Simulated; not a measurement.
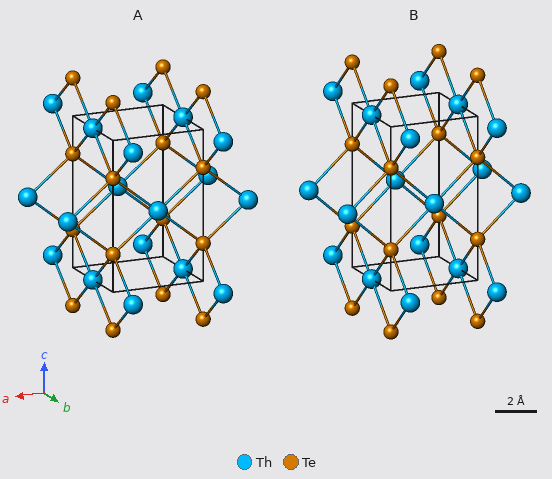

Two geometries of a crystal of ThTe (built on the PtS type) (coarse preliminary run), drawn at one scale. One is the start of a relaxation, the other its converged end. The picture is a ball-and-stick view of the cell of the calculation, seen from a free direction.

The calculation used DFT LDA, scalar-relativistic, plane waves, PAW. Settings: plane-wave cutoff 420 eV; k-point mesh 4 × 4 × 4; occupations gaussian; smearing width 0.05 eV; no spin polarisation; cell relaxed at fixed volume; force threshold 0.04 eV/Å; at most 40 steps.

> Which of the two is the end point?

Structure B is the relaxed one. Case: volume 47.697 Å^3/atom. After 4 accepted moves (5 points after the start) the energy has fallen by 31.4 meV per cell of the calculation. All forces vanish by symmetry, so only the cell relaxes. The pressure goes from −4.94 to −5.75 GPa. At 1 point the geometry stayed and the basis and grid were re-selected for the new cell (energy shift of 0.9 meV per cell of the calculation at most each time). No atom moves by more than 0.005 Å relative to the cell. The drawn cell changes at constant volume: a = b 4.925 → 4.736 Å (−3.8 %), c 7.867 → 8.506 Å (+8.1 %). Among the contacts that change: Te–Th 3.151 → 3.183 Å. Among the angles between lasting bonds that change: Th–Te–Th 102.8° → 96.2°, Te–Th–Te 102.8° → 96.2°, Te–Th–Te 77.2° → 83.8°. The space group stays P4_2/mmc (No. 131). The run took 28 s on 4 threads of Arm Neoverse N1 (shared host), peak memory 0.56 GiB.
